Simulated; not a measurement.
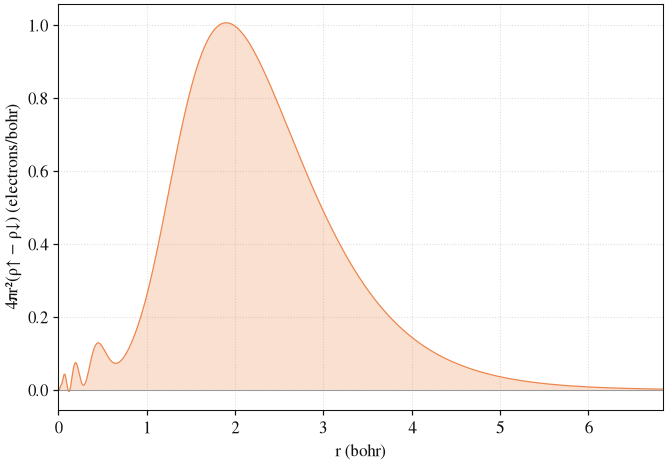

A free Ds atom; electrons: [Rn] 5f14 6d9 7s1 (high spin). Theory: scalar-relativistic Kohn-Sham, PBE, spin-polarised, spherical densities, finite nucleus (computed with the in-house radial solver).

The plot shows the radial spin density.

**Describe it and give its main numbers.**

The curve integrates to 2 unpaired electrons, held by 6d (+1) and 7s (+1). Its largest value, 1.01 electrons/bohr, lies near r = 1.9 bohr. Regions of the opposite sign are negligible.

Cost: the run behind this took 0.36 s of wall time on one thread of Arm Neoverse V2. The host was shared with other jobs.
